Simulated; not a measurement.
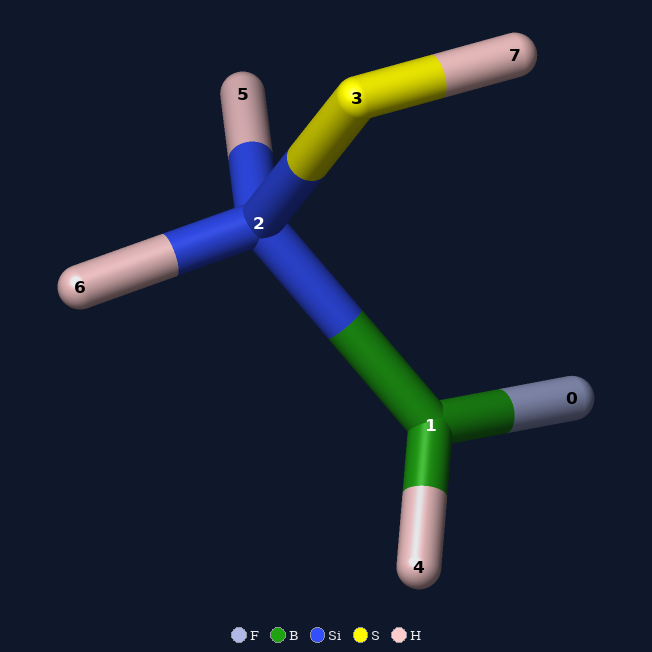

Starting geometry of the run. Atoms are numbered from 0, in the order of the input.

Input:

```yaml
crystal:
  periodic: [false, false, false]
  atoms:
    - {symbol: F, position_ang: [-1.805329, -1.184295, 0.587427]}
    - {symbol: B, position_ang: [-0.798850, -0.443444, 1.020844]}
    - {symbol: Si, position_ang: [0.183159, 0.777747, -0.268668]}
    - {symbol: S, position_ang: [1.779823, -0.447246, -1.036297]}
    - {symbol: H, position_ang: [-0.459922, -0.610971, 2.161712]}
    - {symbol: H, position_ang: [-0.653759, 1.330183, -1.368256]}
    - {symbol: H, position_ang: [0.884572, 1.887049, 0.426232]}
    - {symbol: H, position_ang: [0.962505, -1.366124, -1.578795]}
basis:
  gaussian: {orbitals: "6-31G*"}
hamiltonian: {xc: {name: BLYP}, dispersion: d3bjatm}
md: {timestep: 0.5 fs, n_steps: 50, ensemble: nvt_langevin, temperature: 1000, initial_velocities: maxwell_boltzmann, friction: 0.01, seed: 297}
```

Command:

```sh
dft run in.yaml --threads 2 --pin off --events-out ev --progress --plain --max-ram 4352MiB
```

What the program printed (its end):

```
mean field -22170.15086234 eV, -814.7380167229 hartree, gradient 2.3e-5 eV, S^2 0.000000; 1 other end points of the search recorded, 0 dependent functions left out
the calculation of the forces begins
reference -22170.15119098 eV, -814.7380288003 hartree; 24, 24 occupied and 52, 52 virtual orbitals, 865 factors
md step    50: t =    25.00 fs  T =   558.1 K  F+E_penalty+E_count = -22170.51327586 eV  E_kin = 0.577160 eV  (27 SCF iters, 3 dispersion substeps)
Total energy: -22170.51360450 eV, -814.7513472515 hartree
Atom 0 at    -1.815023    -1.178495     0.507818 Å, force    -0.470750    -0.460549    -0.626033 eV/Å
Atom 1 at    -0.805006    -0.564285     1.093084 Å, force     0.247589     1.272853     0.056787 eV/Å
Atom 2 at     0.280269     0.811164    -0.213986 Å, force    -0.044154    -0.453314     0.653934 eV/Å
Atom 3 at     1.735620    -0.554538    -1.189289 Å, force     0.408110    -0.079716    -0.183167 eV/Å
Atom 4 at    -0.727016    -0.819330     2.283837 Å, force     0.560481     0.209847    -0.300044 eV/Å
Atom 5 at    -0.609347     1.498326    -1.294802 Å, force     0.496555    -0.222861     0.733662 eV/Å
Atom 6 at     1.294459     1.778476     0.545977 Å, force    -0.949385    -0.690833    -0.732955 eV/Å
Atom 7 at     1.049594    -1.333059    -2.098363 Å, force    -0.248448     0.424572     0.397815 eV/Å
Dipole moment:    -0.302680     0.067574     0.041805 e Å
```

The calculation finished and met its thresholds.

The run behind this (8 atoms in its input) took 66 s of wall time on 2 threads of Arm Neoverse V1. The host was shared, so the time is rough. The program was a development build.
